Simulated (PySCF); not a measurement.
**AlI (charge +1, doublet): density, localisation and related maps**

```xyz
2

Al    0.0000    0.0000   -2.0015
I     0.0000    0.0000    0.4255
```

Core potentials replace the inner electrons of I.

Method: PBE0/cc-pVDZ(-PP), non-relativistic Hamiltonian with scalar-relativistic core potentials where named, at a bond length of 2.427 Å (PySCF).

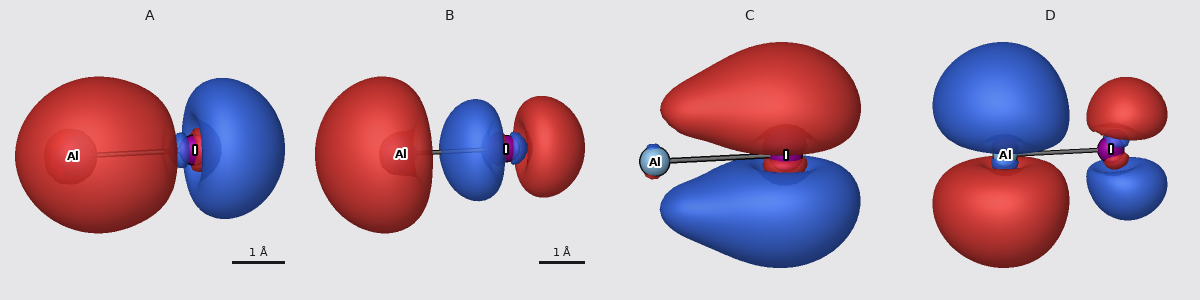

Figure 1. Four frontier β-spin orbitals, each drawn at the value that holds 80 % of its norm (red and blue are the two phases), in no order; of a degenerate pair one member is drawn.

**Label each orbital by symmetry, say whether it is occupied, and order them by energy.**

Orbital A: σ, occupied in this spin, −16.42 eV; shared between the atoms (Al 45 %, I 55 %).
Orbital C: π, occupied in this spin, −13.63 eV; mainly on I (90 %).
Orbital B: σ, empty in this spin, −10.60 eV; mainly on Al (70 %).
Orbital D: π, empty in this spin, −7.23 eV; mainly on Al (90 %).

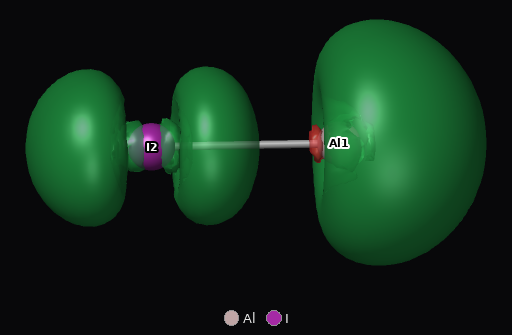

Figure 2. Isosurfaces of the spin density (α minus β) at +0.015 (green) and −0.015 e/Å³ (red), seen from one side.

**Where is the unpaired spin?**

The unpaired spin (1 electron) lies mostly on Al1 (about 0.7) and I2 (about 0.3), in electrons by Hirshfeld's partition.

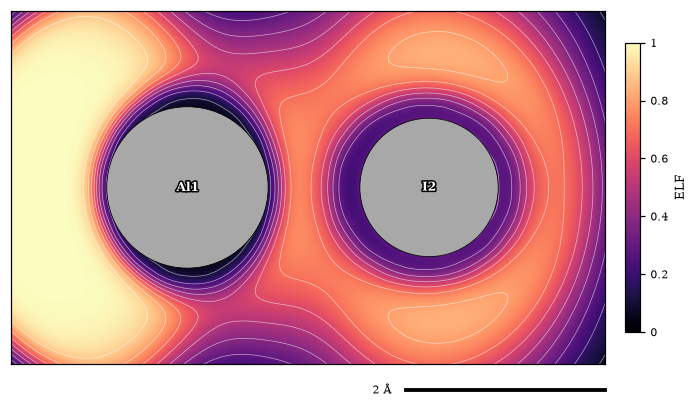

Figure 3. Electron localisation function on a plane that holds the molecular axis. Grey discs cover the atomic cores.

**Read the bonding off the picture.**

Atoms in the plane: Al and I. Al–I (2.43 Å): the ELF peaks at about 0.75 in the valence shell of I, 1.3 Å from its nucleus, and is about 0.70 at the midpoint. The ELF also peaks beside I2 and Al1, away from the bonds: non-bonding electrons, paired or unpaired.
